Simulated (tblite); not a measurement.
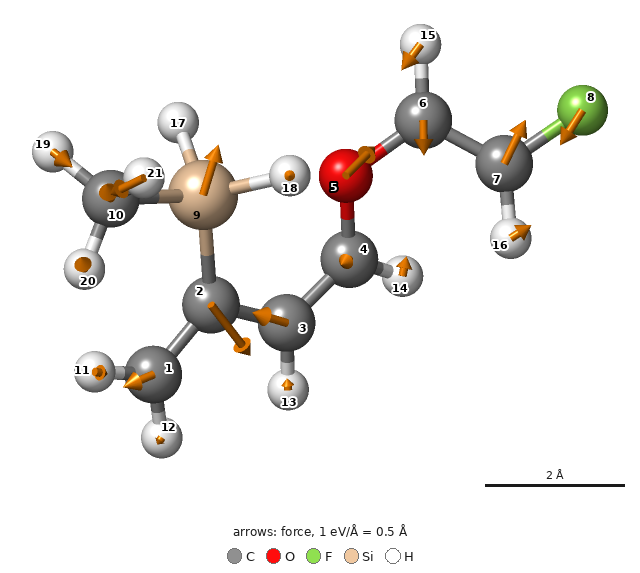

Starting geometry of C7H11FOSi with the computed forces as orange arrows. A ball-and-stick model, seen at a tilt.

Computed with GFN2-xTB geometry optimisation, gas phase (tblite). 

What follows when this structure is relaxed?

Answer. It isn't relaxed: the largest force vector, on C2, is 2.30 eV/Å. The final displacements have little in common with the starting forces (cosine between the two patterns 0.26). After 99 geometry steps the energy has fallen by 0.662 eV. H20 moves most after the best rigid fit: 0.83 Å. Largest moves by element: H 0.83 Å, O 0.23 Å, F 0.21 Å, C 0.21 Å, Si 0.10 Å. Some distances before and after: O5–Si9 2.564 → 2.728 Å, C2–Si9 1.831 → 1.899 Å, C10–H21 1.131 → 1.085 Å, O5–C6 1.385 → 1.346 Å. Among the angles between lasting bonds that change: O5–C6–H15 123.4° → 111.6°, O5–C6–C7 116.2° → 127.7°, F8–C7–H16 119.4° → 112.3°. Among other motions, groups turn about Si9–C10 by about 50°, O5–C6 by about 20°. Cost: 2 s on 1 thread of Intel(R) Xeon(R) Processor @ 2.70GHz (shared host).
